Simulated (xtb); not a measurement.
## Run report: CuH$_{6}$ClO$_{3}$ (charge +1), energy and gradient calculation

System: CuH$_{6}$ClO$_{3}$, charge +1, multiplicity 2.
Method: GFN2-xTB (xtb 6.7.1).

The geometry comes from this level: GFN2-xTB.

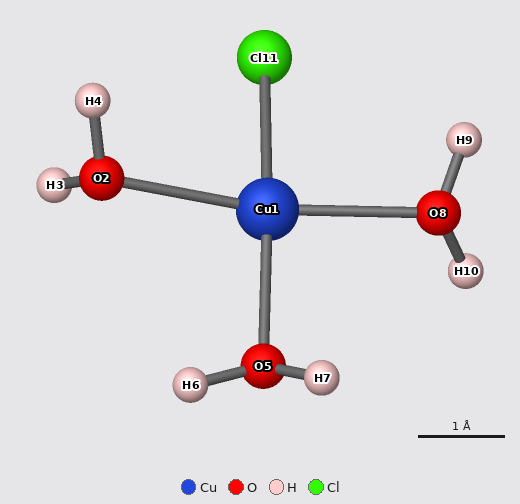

*The structure as given in the input (ball-and-stick view, seen at a tilt; atoms are numbered from 1 in the order of the input). Sticks mark near contacts.*

Bond lengths as drawn: Cl–Cu 2.28 Å, Cu–O 2.01 to 2.08 Å and H–O 0.97 Å.

## Input file (input.xyz)
```
11

Cu    -0.03794000    -0.26499000    -0.04090000
O      1.98964000    -0.35797000     0.05881000
H      2.34398000    -0.74805000    -0.75338000
H      2.26804000    -0.93338000     0.78565000
O      0.01302000     1.80244000    -0.28209000
H      0.90125000     2.18186000    -0.29711000
H     -0.51949000     2.30917000     0.34454000
O     -2.01812000    -0.26369000     0.30046000
H     -2.28545000    -1.15373000     0.57578000
H     -2.54129000    -0.03127000    -0.47818000
Cl    -0.11364000    -2.54040000    -0.21358000
```

Command:
```bash
xtb input.xyz --gfn 2 --json --grad -c 1 -u 1 > input.out
```

## Log
```
* xtb version 6.7.1
   ID    Z sym.   atoms
    1   29 Cu     1
    2    8 O      2, 5, 8
    3    1 H      3, 4, 6, 7, 9, 10
    4   17 Cl     11

           -------------------------------------------------
          |                Calculation Setup                |
           -------------------------------------------------

          program call               : xtb input.xyz --gfn 2 --json --grad -c 1 -u 1
          coordinate file            : input.xyz
          omp threads                :                     1

molecular fragmentation (1/2 indicates fragments):
11111111112
# atoms in fragment 1/2:    10     1
 fragment masses (1/2) :      117.59       35.45
CMA distance (Bohr)    :   4.878
constraining FC (au)   :  0.0500

           -------------------------------------------------
          |                 G F N 2 - x T B                 |
           -------------------------------------------------

      * Hamiltonian:
        H0-scaling (s, p, d)           1.850000    2.230000    2.230000
        zeta-weighting                 0.500000
      * Dispersion:
        s8                             2.700000
        a1                             0.520000
        a2                             5.000000
        s9                             5.000000
      * Repulsion:
        kExp                           1.500000    1.000000
        rExp                           1.000000
      * Coulomb:
        alpha                          2.000000
        third order                    shell-resolved
        anisotropic                    true
        a3                             3.000000
        a5                             4.000000
        cn-shift                       1.200000
        cn-exp                         4.000000
        max-rad                        5.000000

          ...................................................
          :                      SETUP                      :
          :.................................................:
          :  # basis functions                  38          :
          :  # atomic orbitals                  36          :
          :  # shells                           18          :
          :  # electrons                        41          :
          :  max. iterations                   250          :
          :  Hamiltonian                  GFN2-xTB          :
          :  restarted?                      false          :
          :  GBSA solvation                  false          :
          :  PC potential                    false          :
          :  electronic temp.          300.0000000     K    :
          :  accuracy                    1.0000000          :
          :  -> integral cutoff          0.2500000E+02      :
          :  -> integral neglect         0.1000000E-07      :
          :  -> SCF convergence          0.1000000E-05 Eh   :
          :  -> wf. convergence          0.1000000E-03 e    :
          :  Broyden damping             0.4000000          :
          :  net charge                          1          :
          :  unpaired electrons                  1          :
          ...................................................

 iter      E             dE          RMSdq      gap      omega  full diag
   1    -23.3796783 -0.233797E+02  0.474E+00    9.20       0.0  T
   2    -23.3819836 -0.230535E-02  0.349E+00    8.80       1.0  T
   3    -23.3895160 -0.753234E-02  0.219E+00    8.66       1.0  T
   4    -23.4000005 -0.104845E-01  0.106E+00    8.43       1.0  T
   5    -23.4002304 -0.229939E-03  0.903E-01    8.43       1.0  T
   6    -23.4003784 -0.147955E-03  0.497E-01    8.44       1.0  T
   7    -23.4005201 -0.141766E-03  0.223E-01    8.45       1.0  T
   8    -23.4005750 -0.548987E-04  0.589E-02    8.46       1.0  T
   9    -23.4005788 -0.373089E-05  0.342E-02    8.44       1.0  T
  10    -23.4005803 -0.152609E-05  0.128E-02    8.44       2.4  T
  11    -23.4005806 -0.266685E-06  0.246E-03    8.45      12.3  T
  12    -23.4005806 -0.110509E-07  0.170E-03    8.45      17.7  T
  13    -23.4005806 -0.119030E-07  0.131E-03    8.45      23.0  T
  14    -23.4005806 -0.403934E-08  0.684E-04    8.45      44.1  T
  15    -23.4005806 -0.708646E-09  0.891E-05    8.45     338.3  T

   *** convergence criteria satisfied after 15 iterations ***

         #    Occupation            Energy/Eh            Energy/eV
      -------------------------------------------------------------
         1        2.0000           -1.1787782             -32.0762
       ...           ...                  ...                  ...
        15        2.0000           -0.6060816             -16.4923
        16        2.0000           -0.6050080             -16.4631
        17        2.0000           -0.5973413             -16.2545
        18        2.0000           -0.5952636             -16.1979
        19        1.9990           -0.5594997             -15.2248
        20        1.9823           -0.5567476             -15.1499
        21        1.0187           -0.5491721             -14.9437 (HOMO)
        22                         -0.2387749              -6.4974 (LUMO)
        23                         -0.2046296              -5.5683
        24                         -0.1357152              -3.6930
        25                         -0.1093111              -2.9745
        26                         -0.1034027              -2.8137
       ...                                ...                  ...
        36                          0.2339537               6.3662
      -------------------------------------------------------------
                  HL-Gap            0.3103972 Eh            8.4463 eV
             Fermi-level           -0.4734535 Eh          -12.8833 eV

 SCC (total)                   0 d,  0 h,  0 min,  0.011 sec
 SCC setup                      ...        0 min,  0.000 sec (  0.784%)
 Dispersion                     ...        0 min,  0.000 sec (  0.545%)
 classical contributions        ...        0 min,  0.000 sec (  0.090%)
 integral evaluation            ...        0 min,  0.001 sec ( 11.890%)
 iterations                     ...        0 min,  0.007 sec ( 62.587%)
 molecular gradient             ...        0 min,  0.003 sec ( 22.644%)
 printout                       ...        0 min,  0.000 sec (  1.333%)

         :::::::::::::::::::::::::::::::::::::::::::::::::::::
         ::                     SUMMARY                     ::
         :::::::::::::::::::::::::::::::::::::::::::::::::::::
         :: total energy             -23.303796117768 Eh    ::
         :: gradient norm              0.000905936130 Eh/a0 ::
         :: HOMO-LUMO gap              8.446338554782 eV    ::
         ::.................................................::
         :: SCC energy               -23.400563412114 Eh    ::
         :: -> isotropic ES            0.168948540004 Eh    ::
         :: -> anisotropic ES         -0.005625429196 Eh    ::
         :: -> anisotropic XC         -0.003942775278 Eh    ::
         :: -> dispersion             -0.005050500610 Eh    ::
         :: repulsion energy           0.096767294346 Eh    ::
         :: add. restraining           0.000000000000 Eh    ::
         :: total charge               1.000000000000 e     ::
         :::::::::::::::::::::::::::::::::::::::::::::::::::::

           -------------------------------------------------
          |                Property Printout                |
           -------------------------------------------------

    * Orbital Energies and Occupations

         #    Occupation            Energy/Eh            Energy/eV
      -------------------------------------------------------------
         1        2.0000           -1.1787782             -32.0762
       ...           ...                  ...                  ...
         9        2.0000           -0.7368288             -20.0501
        10        2.0000           -0.7288400             -19.8327
        11        2.0000           -0.6884793             -18.7345
        12        2.0000           -0.6792503             -18.4833
        13        2.0000           -0.6741595             -18.3448
        14        2.0000           -0.6088372             -16.5673
        15        2.0000           -0.6060816             -16.4923
        16        2.0000           -0.6050080             -16.4631
        17        2.0000           -0.5973413             -16.2545
        18        2.0000           -0.5952636             -16.1979
        19        1.9990           -0.5594997             -15.2248
        20        1.9823           -0.5567476             -15.1499
        21        1.0187           -0.5491721             -14.9437 (HOMO)
        22                         -0.2387749              -6.4974 (LUMO)
        23                         -0.2046296              -5.5683
        24                         -0.1357152              -3.6930
        25                         -0.1093111              -2.9745
        26                         -0.1034027              -2.8137
        27                         -0.1007256              -2.7409
        28                         -0.0988451              -2.6897
        29                         -0.0982431              -2.6733
        30                         -0.0921337              -2.5071
        31                          0.0416400               1.1331
        32                          0.0447575               1.2179
       ...                                ...                  ...
        36                          0.2339537               6.3662
      -------------------------------------------------------------
                  HL-Gap            0.3103972 Eh            8.4463 eV
             Fermi-level           -0.4734535 Eh          -12.8833 eV

     #   Z          covCN         q      C6AA      α(0)
     1  29          2.508     0.548   140.681    27.008
     2   8          2.205    -0.474    22.289     6.376
     3   1          0.804     0.359     0.568     1.184
     4   1          0.804     0.360     0.566     1.182
     5   8          2.145    -0.471    22.222     6.367
     6   1          0.805     0.357     0.572     1.188
     7   1          0.805     0.357     0.572     1.188
     8   8          2.230    -0.470    22.207     6.364
     9   1          0.804     0.365     0.555     1.171
    10   1          0.805     0.357     0.572     1.188
    11  17          0.756    -0.286   108.083    15.903

 Mol. C6AA /au·bohr⁶  :       1620.939260
 Mol. C8AA /au·bohr⁸  :      62130.028477
 Mol. α(0) /au        :         69.118924

Wiberg/Mayer (AO) data.
largest (>0.10) Wiberg bond orders for each atom

 ---------------------------------------------------------------------------
     #   Z sym  total        # sym  WBO       # sym  WBO       # sym  WBO
 ---------------------------------------------------------------------------
     1  29      1.916 --    11      0.718     8      0.401     5      0.390
                             2      0.386
     2   8      2.168 --     3      0.866     4      0.866     1      0.386
     3   1      0.871 --     2      0.866
     4   1      0.871 --     2      0.866
     5   8      2.170 --     7      0.868     6      0.867     1      0.390
     6   1      0.872 --     5      0.867
     7   1      0.873 --     5      0.868
     8   8      2.178 --    10      0.867     9      0.858     1      0.401
     9   1      0.867 --     8      0.858
    10   1      0.873 --     8      0.867
    11  17      0.810 --     1      0.718
 ---------------------------------------------------------------------------

Topologies differ in total number of bonds
Writing topology from bond orders to xtbtopo.mol

molecular dipole:
                 x           y           z       tot (Debye)
 q only:        0.120       1.123       0.134
   full:        0.159       0.858       0.080       2.227
molecular quadrupole (traceless):
                xx          xy          yy          xz          yz          zz
 q only:       13.321      -0.679      -5.157       0.146      -0.582      -8.164
  q+dip:       13.241      -0.669      -3.030       0.578       0.409     -10.211
   full:       13.476      -0.686      -3.412       0.548       0.504     -10.065

           -------------------------------------------------
          | TOTAL ENERGY              -23.303796117768 Eh   |
          | GRADIENT NORM               0.000905936130 Eh/α |
          | HOMO-LUMO GAP               8.446338554782 eV   |
           -------------------------------------------------

------------------------------------------------------------------------
------------------------------------------------------------------------
 total:
 *  cpu-time:     0 d,  0 h,  0 min,  0.022 sec
 * ratio c/w:     1.000 speedup
 SCF:
 *  cpu-time:     0 d,  0 h,  0 min,  0.011 sec
 * ratio c/w:     0.999 speedup
```

## Standard error
```
normal termination of xtb
```

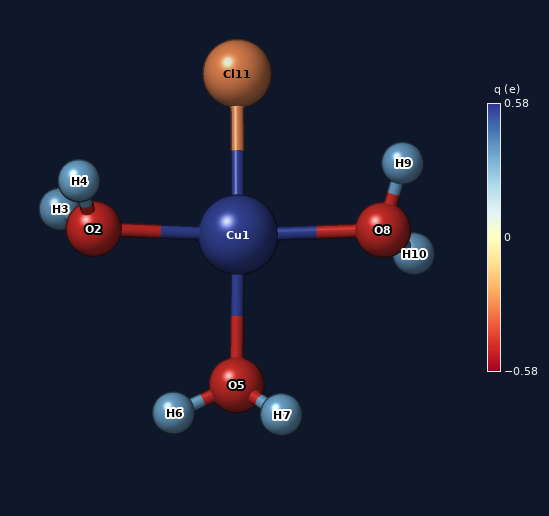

*Mulliken charges, as the colour of each atom (ball-and-stick view, seen on its broad side; atoms are numbered from 1 in the order of the input).*

By element: Cu +0.55, O −0.47, H +0.36 and Cl −0.29 e.

## Results in brief

| quantity | value |
| --- | --- |
| outcome | converged |
| electrons treated | 41 |
| total energy | −23.303796 hartree |
| dispersion energy | −0.005051 hartree |
| basis functions | 38 |
| largest force | 0.023 eV/Å |
| hardware | 1 thread of Arm Neoverse N1, 98 GiB of memory available, shared host |
| peak memory | 0.073 GiB |
